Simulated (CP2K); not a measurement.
**One shape, several levels: doublet [CH2Cl2]+**

Aim: a comparison of 4 runs (UB3LYP/6-31G*, PM3, PM6, GFN1-xTB) of doublet [CH2Cl2]+. 

The calculation is run with CP2K 2026.2.

5 further runs of the same task are left out: 5 that didn't finish.

## (1) Starting point

The species is [CH2Cl2]+ (5 atoms), meant as a doublet with charge +1. As SMILES of the parent species, `ClCCl`. The shape is that of a PBE0-D4/def2-TZVP optimisation. That shape belongs to the parent species and isn't relaxed for this state.

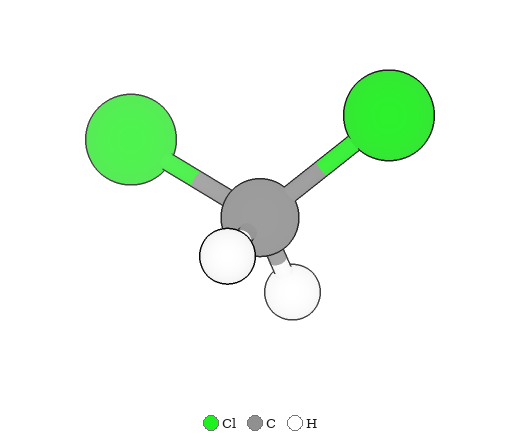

Viewed from a chosen angle; chlorine green, carbon grey, hydrogen white.

## (2) The energy at UB3LYP/6-31G(d) (spherical functions) (run 1)

Contents of mol.inp:

```
&GLOBAL
  PROJECT mol
  RUN_TYPE ENERGY
  PRINT_LEVEL MEDIUM
&END GLOBAL

&FORCE_EVAL
  METHOD QS
  &DFT
    BASIS_SET_FILE_NAME ./6_31gs.basis
    POTENTIAL_FILE_NAME POTENTIAL
    CHARGE 1
    MULTIPLICITY 2
    UKS T
    &QS
      METHOD GAPW
      EPS_DEFAULT 1.0E-10
    &END QS
    &MGRID
      CUTOFF 280
      REL_CUTOFF 50
      NGRIDS 4
    &END MGRID
    &POISSON
      PERIODIC NONE
      POISSON_SOLVER MULTIPOLE
    &END POISSON
    &SCF
      SCF_GUESS ATOMIC
      EPS_SCF 1.0E-06
      MAX_SCF 40
      &OT ON
        MINIMIZER DIIS
        PRECONDITIONER FULL_ALL
      &END OT
      &OUTER_SCF
        EPS_SCF 1.0E-06
        MAX_SCF 10
      &END OUTER_SCF
    &END SCF
    &XC
      &XC_FUNCTIONAL
        &HYB_GGA_XC_B3LYP
        &END HYB_GGA_XC_B3LYP
      &END XC_FUNCTIONAL
      &HF
        FRACTION 0.2
        &SCREENING
          EPS_SCHWARZ 1.0E-10
          SCREEN_ON_INITIAL_P F
        &END SCREENING
        &INTERACTION_POTENTIAL
          POTENTIAL_TYPE COULOMB
        &END INTERACTION_POTENTIAL
        &MEMORY
          MAX_MEMORY 1050
        &END MEMORY
      &END HF
    &END XC
    &PRINT
      &MOMENTS
        PERIODIC F
        REFERENCE COM
        MAX_MOMENT 1
      &END MOMENTS
      &MO_CUBES
        NLUMO 1
        NHOMO -1
        WRITE_CUBE F
      &END MO_CUBES
      &LOWDIN ON
      &END LOWDIN
      &HIRSHFELD OFF
      &END HIRSHFELD
      &MO_MOLDEN ON
        NDIGITS 8
        NLUMO 1
      &END MO_MOLDEN
    &END PRINT
  &END DFT
  &SUBSYS
    &CELL
      ABC [angstrom] 9.2 9.3 9
      PERIODIC NONE
    &END CELL
    &COORD
      UNIT bohr
      Cl     3.0816709    -0.6399935     0.5014577
      C     -0.1910324    -0.1562237     0.1188449
      Cl    -0.8961459     2.4272587    -1.8609267
      H     -0.9921251    -1.8456955    -0.7258249
      H     -1.0023296     0.2146729     1.9664679
    &END COORD
    &TOPOLOGY
      &CENTER_COORDINATES
      &END CENTER_COORDINATES
    &END TOPOLOGY
    &KIND Cl
      BASIS_SET 6-31Gs
      POTENTIAL ALL
      LEBEDEV_GRID 194
      RADIAL_GRID 100
    &END KIND
    &KIND C
      BASIS_SET 6-31Gs
      POTENTIAL ALL
      LEBEDEV_GRID 194
      RADIAL_GRID 100
    &END KIND
    &KIND H
      BASIS_SET 6-31Gs
      POTENTIAL ALL
      LEBEDEV_GRID 194
      RADIAL_GRID 100
    &END KIND
  &END SUBSYS
&END FORCE_EVAL
```

Started as:

```sh
$ OMP_NUM_THREADS=1 cp2k.psmp mol.inp > mol.out
```

Output:

```text
CP2K| version string:                                       CP2K version 2026.2
[...]
 GLOBAL| Method name                                                        CP2K
[...]
 GLOBAL| Run type                                                         ENERGY
[...]
 DFT| Spin unrestricted (spin-polarized) Kohn-Sham calculation               UKS
 DFT| Multiplicity                                                             2
[...]
 DFT| Charge                                                                   1
[...]
 FUNCTIONAL| HYB_GGA_XC_B3LYP:
[...]
 QS| Method:                                                                GAPW
[...]
 QS| Density cutoff [a.u.]:                                                140.0
[...]
 QS| Relative density cutoff [a.u.]:                                        25.0
[...]
                             - Atoms:                                          5
[...]
                             - Spherical basis functions:                     54
[...]
 Number of electrons:                                                         21
[...]
     1 OT DIIS     0.15E+00    4.0     0.36754129      -898.8973537489 -8.99E+02
[...]
    38 OT DIIS     0.15E+00    2.1     0.00000091      -959.2831078011 -8.53E-10
  *** SCF run converged in    38 steps ***
[...]
  Overlap energy of the core charge distribution:               0.00000199806254
  Self energy of the core charge distribution:               -429.61854733020857
  Core Hamiltonian energy:                                   -537.79599317091981
  Hartree energy:                                             105.65888219865528
  Exchange-correlation energy:                                 -7.63098715473633
  Hartree-Fock Exchange energy:                               -12.12154194853112
[...]
 ENERGY| Total FORCE_EVAL ( QS ) energy [hartree]           -959.283107801052779
[...]
```

It took 2.8 min on 1 thread of Arm Neoverse V1, shared host; peak memory 0.58 GiB.

## (3) The energy at PM3 (run 2)

Contents of gas.inp:

```
&GLOBAL
 PROJECT_NAME gas
 RUN_TYPE ENERGY
 PRINT_LEVEL MEDIUM
&END GLOBAL

&FORCE_EVAL
 METHOD QS
 &DFT
  CHARGE 1
  MULTIPLICITY 2
  UNRESTRICTED_KOHN_SHAM T
  ! Quickstep
  &QS
   METHOD PM3
   EPS_DEFAULT 1.0E-10
   &SE
    &COULOMB
     CUTOFF [angstrom] 50
     RC_RANGE [angstrom] 0
    &END COULOMB
    &EXCHANGE
     CUTOFF [angstrom] 50
     RC_RANGE [angstrom] 0
    &END EXCHANGE
   &END SE
  &END QS
  &POISSON
   PERIODIC NONE
   POISSON_SOLVER ANALYTIC
  &END POISSON
  &SCF
   SCF_GUESS ATOMIC
   EPS_SCF 1.0E-07
   MAX_SCF 150
   ADDED_MOS 8
   &DIAGONALIZATION
    ALGORITHM STANDARD
   &END DIAGONALIZATION
   &MIXING
    METHOD DIRECT_P_MIXING
    ALPHA 0.4
   &END MIXING
  &END SCF
  ! extra output
  &PRINT
   &MOMENTS
    PERIODIC F
    REFERENCE COM
    MAX_MOMENT 1
   &END MOMENTS
   &MO ON
    ENERGIES T
    OCCUPATION_NUMBERS T
    NDIGITS 6
    &EACH
     QS_SCF 0
    &END EACH
    ADD_LAST NUMERIC
   &END MO
   &HIRSHFELD OFF
   &END HIRSHFELD
  &END PRINT
 &END DFT
 ! structure
 &SUBSYS
  &CELL
   ABC [angstrom] 18.2 18.3 18
   PERIODIC NONE
  &END CELL
  &COORD
   UNIT bohr
   Cl     3.0816709    -0.6399935     0.5014577
   C     -0.1910324    -0.1562237     0.1188449
   Cl    -0.8961459     2.4272587    -1.8609267
   H     -0.9921251    -1.8456955    -0.7258249
   H     -1.0023296     0.2146729     1.9664679
  &END COORD
  &TOPOLOGY
   &CENTER_COORDINATES
   &END CENTER_COORDINATES
  &END TOPOLOGY
 &END SUBSYS
&END FORCE_EVAL
```

Started as:

```sh
$ OMP_NUM_THREADS=1 cp2k.psmp gas.inp > gas.out
```

Output:

```text
CP2K| version string:                                       CP2K version 2026.2
[...]
 GLOBAL| Method name                                                        CP2K
[...]
 GLOBAL| Run type                                                         ENERGY
[...]
 *** WARNING in qs_environment.F:2191 :: More ADDED_MOs requested for beta ***
 *** spin than available.                                                  ***
[...]
                             - Atoms:                                          5
[...]
                             - Spherical basis functions:                     14
[...]
 Number of electrons:                                                         10
[...]
     1 P_Mix/Diag. 0.40E+00    0.0     0.41210816       -24.9439005964 -2.49E+01
[...]
    23 DIIS/Diag.  0.70E-07    0.0     0.00000005       -28.3903845117 -1.67E-13
  *** SCF run converged in    23 steps ***
  Core-core repulsion energy [eV]:                            875.74791078851911
  Core Hamiltonian energy [eV]:                             -1117.01285873655888
  Two-electron integral energy [eV]:                        -1062.55340567245889
  Electronic energy [eV]:                                   -1648.28956157278844
  Total energy [eV]:                                         -772.54165078426934
  Atomic reference energy [eV]:                               782.20990951107945
  Heat of formation [kcal/mol]:                               222.95536048549340
[...]
 SE_DIPOLE| Moment [Debye]          0.48176799       0.39406670      -0.29972862
 SE_DIPOLE| Derivative [a.u.]       0.00000000       0.00000000       0.00000000
 ENERGY| Total FORCE_EVAL ( QS ) energy [hartree]            -28.390384511742997
[...]
```

It took 0.28 s on 1 thread of Arm Neoverse V1, shared host.

## (4) The energy at PM6 (run 3)

Contents of molecule.xyz:

```xyz
5

Cl     1.630750    -0.338670     0.265360
C     -0.101090    -0.082670     0.062890
Cl    -0.474220     1.284450    -0.984760
H     -0.525010    -0.976700    -0.384090
H     -0.530410     0.113600     1.040610
```

Contents of job.inp:

```
&FORCE_EVAL
  METHOD QS
  &DFT
    CHARGE 1
    MULTIPLICITY 2
    UNRESTRICTED_KOHN_SHAM T
    &QS
      METHOD PM6
      EPS_DEFAULT 1.0E-10
      &SE
        &COULOMB
          CUTOFF [angstrom] 50
          RC_RANGE [angstrom] 0
        &END
        &EXCHANGE
          CUTOFF [angstrom] 50
          RC_RANGE [angstrom] 0
        &END
      &END
    &END
    &POISSON
      PERIODIC NONE
      POISSON_SOLVER ANALYTIC
    &END
    &SCF
      SCF_GUESS ATOMIC
      EPS_SCF 1.0E-06
      MAX_SCF 40
      &OT
        MINIMIZER DIIS
        PRECONDITIONER FULL_ALL
      &END
      &OUTER_SCF
        EPS_SCF 1.0E-06
        MAX_SCF 10
      &END
    &END
    &PRINT
      &MOMENTS
        PERIODIC F
        REFERENCE COM
        MAX_MOMENT 1
      &END
      &MO_CUBES
        NLUMO 3
        NHOMO -1
        WRITE_CUBE F
      &END
      &HIRSHFELD OFF
      &END
    &END
  &END
  &SUBSYS
    &CELL
      ABC 10.2 10.3 10
      PERIODIC NONE
    &END
    &TOPOLOGY
      COORD_FILE_NAME molecule.xyz
      COORD_FILE_FORMAT XYZ
      &CENTER_COORDINATES
      &END
    &END
  &END
&END

&GLOBAL
  PROJECT_NAME job
  RUN_TYPE ENERGY
  PRINT_LEVEL MEDIUM
&END
```

Started as:

```sh
$ OMP_NUM_THREADS=1 cp2k.psmp job.inp > job.out
```

Output:

```text
CP2K| version string:                                       CP2K version 2026.2
[...]
 GLOBAL| Method name                                                        CP2K
[...]
 GLOBAL| Run type                                                         ENERGY
[...]
                             - Atoms:                                          5
[...]
                             - Spherical basis functions:                     24
[...]
 Number of electrons:                                                         10
[...]
     1 OT DIIS     0.15E+00    0.0     0.14766335       -21.1274913423 -2.11E+01
[...]
     5 OT DIIS     0.15E+00    0.0     0.00000091       -23.8108287143 -7.94E-09
  *** SCF run converged in     5 steps ***
  Core-core repulsion energy [eV]:                            858.68360519976238
  Core Hamiltonian energy [eV]:                              -994.71081478067140
  Two-electron integral energy [eV]:                        -1023.79678101365846
  Electronic energy [eV]:                                   -1506.60920528750080
  Total energy [eV]:                                         -647.92560008773819
  Atomic reference energy [eV]:                               657.95770251107967
  Heat of formation [kcal/mol]:                               231.34579611746022
[...]
 SE_DIPOLE| Moment [Debye]         -0.31258700       1.98235807      -1.51817121
 SE_DIPOLE| Derivative [a.u.]       0.00000000       0.00000000       0.00000000
 *** WARNING in qs_scf_post_se.F:140 :: Printing of MO cube files not ***
 *** implemented for Semi-Empirical method.                           ***
 ENERGY| Total FORCE_EVAL ( QS ) energy [hartree]            -23.810828714307647
[...]
```

Wall time 1.5 s (1 thread of Arm Neoverse V1, shared host).

## (5) The energy at GFN1-xTB (run 4)

molecule.xyz is that of step 4.

Contents of gas.inp:

```
&GLOBAL
   PROJECT gas
   RUN_TYPE ENERGY
   PRINT_LEVEL MEDIUM
&END

&FORCE_EVAL
   METHOD Quickstep
   &DFT
      CHARGE 1
      MULTIPLICITY 2
      LSD T
      &QS
         METHOD XTB
         EPS_DEFAULT 1.0E-10
         &XTB
            GFN_TYPE 1
            CHECK_ATOMIC_CHARGES F
         &END
      &END
      &POISSON
         PERIODIC NONE
         POISSON_SOLVER ANALYTIC
      &END
      &SCF
         SCF_GUESS ATOMIC
         EPS_SCF 1.0E-06
         MAX_SCF 50
         &OT
            MINIMIZER DIIS
            PRECONDITIONER FULL_SINGLE_INVERSE
         &END
         &OUTER_SCF
            EPS_SCF 1.0E-06
            MAX_SCF 8
         &END
      &END
      &PRINT
         &MOMENTS
            PERIODIC F
            REFERENCE COM
            MAX_MOMENT 1
         &END
         &MO_CUBES
            NLUMO 5
            NHOMO -1
            WRITE_CUBE F
         &END
         &HIRSHFELD OFF
         &END
      &END
   &END
   &SUBSYS
      &CELL
         ABC 14.2 14.3 14
         PERIODIC NONE
      &END
      &TOPOLOGY
         COORD_FILE_NAME molecule.xyz
         COORD_FILE_FORMAT XYZ
         &CENTER_COORDINATES
         &END
      &END
   &END
&END
```

Started as:

```sh
$ OMP_NUM_THREADS=1 cp2k.psmp -i gas.inp -o gas.out
```

Output:

```text
CP2K| version string:                                       CP2K version 2026.2
[...]
 GLOBAL| Method name                                                        CP2K
[...]
 GLOBAL| Run type                                                         ENERGY
[...]
                             - Atoms:                                          5
[...]
                             - Spherical basis functions:                     26
[...]
 Number of electrons:                                                         10
[...]
     1 OT DIIS     0.80E-01    0.0     0.05287011       -11.0588253657 -1.11E+01
[...]
    13 OT DIIS     0.80E-01    0.0     0.00000095       -11.1189006756 -7.60E-10
  *** SCF run converged in    13 steps ***
[...]
 TB_DIPOLE| Moment [Debye]         -1.23341973      -1.00866838       0.76723387
 TB_DIPOLE| Derivative [a.u.]       0.00000000       0.00000000       0.00000000
[...]
 ENERGY| Total FORCE_EVAL ( QS ) energy [hartree]            -11.118900675550274
[...]
```

Run time: 0.54 s. Hardware: 1 thread of Arm Neoverse V1, shared host.

## (6) All runs side by side

```tsv
run	level	scheme	SCF convergence threshold	energy (Eh)	HOMO energy (eV)	wall time
1	UB3LYP/6-31G* (spherical functions)	GAPW	1e-06	-959.283108	-15.31	2.8 min
2	PM3	–	1e-07	-28.390385	-15.43	0.28 s
3	PM6	–	1e-06	-23.810829	–	1.5 s
4	GFN1-xTB	–	1e-06	-11.118901	-18.44	0.54 s
```

## (7) Summary of results

| quantity | value |
| --- | --- |
| run 4: total energy | -11.11890 Eh |
| run 4: HOMO energy (highest over α and β) | -18.44 eV |
| run 4: dispersion energy | -3.57 kJ/mol |

What this shows: Force-field and semi-empirical energies have zeros of their own, so their totals don't compare. All runs together took 2.8 min, the longest 2.8 min.
